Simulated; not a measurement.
The mendelevium ion Md³⁺; electrons: [Xe] 4f14 5d10 5f12 6s1 6p6 7p1. Computed with the in-house radial solver: scalar-relativistic Kohn-Sham, LDA (Slater exchange, Perdew-Wang correlation), spin-unpolarised, spherical densities, finite nucleus.

Wanted: the electron density ρ(r) on a logarithmic scale.

The density falls from 5.0×10⁶ electrons/bohr³ at the inner end (r = 0.00050 bohr) to 0.001 at r = 4.37 bohr, a common measure of the size of an atom or ion. The highest occupied orbital, 7p (⟨r⟩ = 3.51 bohr, −20.1 eV), is also the most diffuse and sets the fall-off far out: over the last part drawn ln ρ falls by 1.9 per bohr, against 2√(−2ε) = 2.4 for the pure exponential. The steps in the slope mark the shells; the radial density has its minima at 0.015, 0.065, 0.18 and 0.51 bohr.

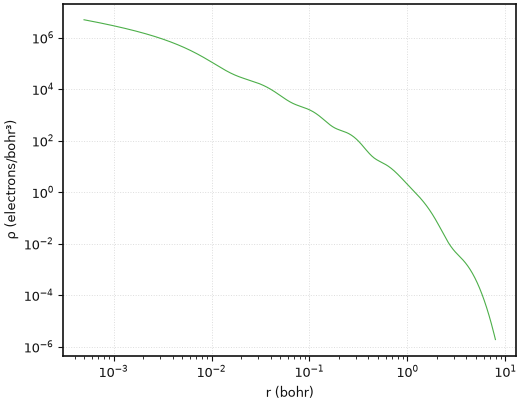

Cost: the run behind this needed 0.25 s (wall time) on one thread (processor not recorded).
